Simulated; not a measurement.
# BLYP-D3(BJ)-ATM/6-311++G(2d,2p) (1 point charge) run of C3H4OS (SMILES C#CS(C)=O)

What is the energy difference between two shapes of C3H4OS at BLYP-D3(BJ)-ATM/6-311++G(2d,2p) (1 point charge)? 

Program for the calculation: unnamed code.

5 further runs of the same task are left out: 1 that didn't finish, 4 set aside as unsound or not needed.

## Step 1: The structure to begin with

The species is C3H4OS (9 atoms), meant as a singlet with charge 0. As SMILES, `C#CS(C)=O`. The shape is that of a PBE0-D4/def2-TZVP optimisation.

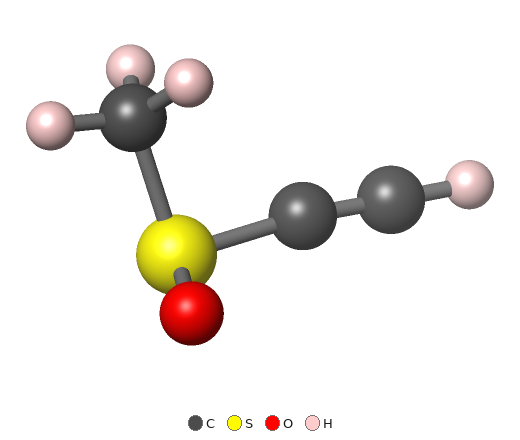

Viewed from a chosen angle; carbon dark grey, sulfur yellow, oxygen red, hydrogen pink.

## Step 2: Energy and forces at BLYP-D3(BJ)-ATM/6-311++G(2d,2p) (1 point charge)

molecule.yaml

```yaml
crystal:
  periodic: [false, false, false]
  atoms:
    - symbol: C
      position_ang: [-2.146900, 0.122800, 0.836600]
    - symbol: C
      position_ang: [-1.125200, 0.383300, 0.257500]
    - symbol: S
      position_ang: [0.233800, 0.915800, -0.670800]
    - symbol: C
      position_ang: [1.163100, -0.617600, -0.488800]
    - symbol: O
      position_ang: [0.958000, 1.958500, 0.074000]
    - symbol: H
      position_ang: [-3.042600, -0.113900, 1.363200]
    - symbol: H
      position_ang: [1.362100, -0.785900, 0.568900]
    - symbol: H
      position_ang: [0.591500, -1.438800, -0.922200]
    - symbol: H
      position_ang: [2.095000, -0.470300, -1.035500]
basis:
  gaussian:
    orbitals: 6-311++G_2d_2p_.json
    point_charges: [{charge: -0.5, position_ang: [-4.6970, 4.6346, 1.9507]}]
hamiltonian:
  xc: {name: BLYP}
  dispersion: d3bjatm
  pseudopotentials: {relativity: none}
output: {forces: true, orbitals: {seedname: orbitals}}
```

The basis set 6-311++G(2d,2p) is read from a file made from the Basis Set Exchange's data (not shown).

The run is started by

```sh
$ dft run molecule.yaml --threads 1 --pin off --max-ram 2610MiB --events-out events.jsonl --progress --plain --runs-dir runs
```

Output, cut to the lines that bear on the results:

```text
Warning: RAYON_NUM_THREADS=1 ignored (pool sized by the plan → 1); use --threads N
Functional definition: BLYP
  name "BLYP"
[...]
1276 factors; their error is unknown
[...]
mean field -16055.62496169 eV, -590.0333344486 hartree, gradient 2.2e-5 eV, S^2 0.000000; 0 other end points of the search recorded, 0 dependent functions left out
[...]
reference -16055.62539496 eV, -590.0333503711 hartree; 23, 23 occupied and 160, 160 virtual orbitals, 1276 factors
Total energy: -16056.05897977 eV, -590.0492843190 hartree
Atom 0 at    -2.146900     0.122800     0.836600 Å, force    -0.725051    -0.195592     0.420404 eV/Å
Atom 1 at    -1.125200     0.383300     0.257500 Å, force     0.157023    -0.100389    -0.079050 eV/Å
Atom 2 at     0.233800     0.915800    -0.670800 Å, force    -0.926471    -0.282611    -1.383254 eV/Å
Atom 3 at     1.163100    -0.617600    -0.488800 Å, force     0.445301    -0.703254     0.058224 eV/Å
Atom 4 at     0.958000     1.958500     0.074000 Å, force     1.043933     1.420081     0.936953 eV/Å
Atom 5 at    -3.042600    -0.113900     1.363200 Å, force    -0.074498     0.051474     0.031582 eV/Å
Atom 6 at     1.362100    -0.785900     0.568900 Å, force     0.036197    -0.044748     0.119690 eV/Å
Atom 7 at     0.591500    -1.438800    -0.922200 Å, force    -0.056746    -0.118862    -0.047405 eV/Å
Atom 8 at     2.095000    -0.470300    -1.035500 Å, force     0.121468    -0.006666    -0.061302 eV/Å
Dipole moment:    -0.338071    -0.649167    -0.068554 e Å
```

Run time: 3.3 s. Hardware: 1 thread of AMD EPYC 9R45 (Zen 5), shared host.

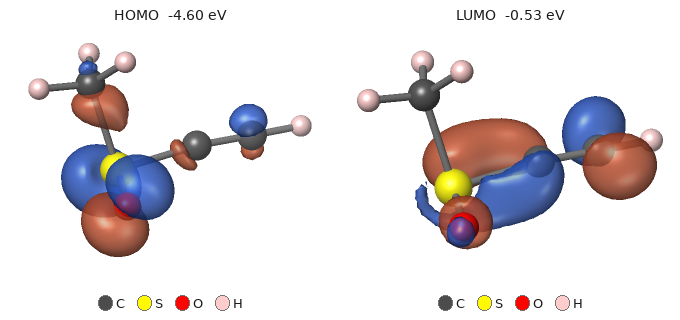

Frontier orbitals of this run, surfaces at ±0.2 Å^-3/2.

## Step 3: The distorted shape

molecule.yaml

```yaml
crystal:
  periodic: [false, false, false]
  atoms:
    - symbol: C
      position_ang: [-2.189569, 0.070812, 0.924172]
    - symbol: C
      position_ang: [-0.985033, 0.211213, 0.203898]
    - symbol: S
      position_ang: [0.230130, 1.018954, -0.899544]
    - symbol: C
      position_ang: [1.077910, -0.568839, -0.364672]
    - symbol: O
      position_ang: [0.960680, 2.004573, 0.124409]
    - symbol: H
      position_ang: [-2.951802, -0.039382, 1.451312]
    - symbol: H
      position_ang: [1.340992, -0.697626, 0.747406]
    - symbol: H
      position_ang: [0.492838, -1.514080, -1.013354]
    - symbol: H
      position_ang: [2.151323, -0.306747, -1.086914]
basis:
  gaussian:
    orbitals: 6-311++G_2d_2p_.json
    point_charges: [{charge: -0.5, position_ang: [-4.6970, 4.6346, 1.9507]}]
hamiltonian:
  xc: {name: BLYP}
  dispersion: d3bjatm
  pseudopotentials: {relativity: none}
output: {forces: true, orbitals: {seedname: orbitals}}
```

The basis set 6-311++G(2d,2p) is read from a file made from the Basis Set Exchange's data (not shown).

The run is started by

```sh
$ dft run molecule.yaml --threads 1 --pin off --max-ram 2610MiB --events-out events.jsonl --progress --plain --runs-dir runs
```

Output, cut to the lines that bear on the results:

```text
Warning: RAYON_NUM_THREADS=1 ignored (pool sized by the plan → 1); use --threads N
[... 2 set-up lines as earlier in the session ...]
[...]
1276 factors; their error is unknown
[...]
mean field -16051.82099726 eV, -589.8935413342 hartree, gradient 1.6e-5 eV, S^2 0.000000; 0 other end points of the search recorded, 0 dependent functions left out
[...]
reference -16051.82143431 eV, -589.8935573957 hartree; 23, 23 occupied and 160, 160 virtual orbitals, 1276 factors
Total energy: -16052.25478189 eV, -589.9094826252 hartree
Atom 0 at    -2.189569     0.070812     0.924172 Å, force    15.073037     2.384238   -10.038130 eV/Å
Atom 1 at    -0.985033     0.211213     0.203898 Å, force   -10.093182    -0.013908     4.536096 eV/Å
Atom 2 at     0.230130     1.018954    -0.899544 Å, force     0.607994     0.022605     5.473057 eV/Å
Atom 3 at     1.077910    -0.568839    -0.364672 Å, force     2.935612    -1.888643    -4.727003 eV/Å
Atom 4 at     0.960680     2.004573     0.124409 Å, force    -1.046653    -0.681512    -2.570045 eV/Å
Atom 5 at    -2.951802    -0.039382     1.451312 Å, force    -6.248079    -1.198359     4.647976 eV/Å
Atom 6 at     1.340992    -0.697626     0.747406 Å, force    -0.754091     0.418480    -1.736318 eV/Å
Atom 7 at     0.492838    -1.514080    -1.013354 Å, force     1.729541     2.327508     2.154375 eV/Å
Atom 8 at     2.151323    -0.306747    -1.086914 Å, force    -2.182739    -1.355020     2.258421 eV/Å
Dipole moment:    -0.305853    -0.498932    -0.214592 e Å
```

It took 3.3 s on 1 thread of AMD EPYC 9R45 (Zen 5), shared host.

## Step 4: Results

Level: BLYP-D3(BJ)-ATM/6-311++G(2d,2p) (1 point charge).

| quantity | value |
| --- | --- |
| first shape: total energy | -590.04928 Eh |
| first shape: dipole moment | 3.53 D |
| first shape: HOMO–LUMO gap | 4.08 eV |
| first shape: dispersion energy | -41.83 kJ/mol |
| first shape: largest force on an atom | 1.996 eV/Å |
| distorted shape: total energy | -589.90948 Eh |
| distorted shape: dipole moment | 2.99 D |
| distorted shape: HOMO–LUMO gap | 3.00 eV |
| distorted shape: dispersion energy | -41.81 kJ/mol |
| distorted shape: largest force on an atom | 18.266 eV/Å |
| energy change with the atoms displaced | 3.804 eV |

In words: With the atoms displaced the energy rises by 3.80 eV (367 kJ/mol). The first shape isn't relaxed at this level, so the change isn't measured from a minimum. The largest force (first shape) is 2.00 eV/Å: the shape isn't a stationary point for this species at this level. Mulliken charges (distorted shape) run from -0.46 on O5 to +0.34 on S3; in a basis this large or diffuse they mean little.
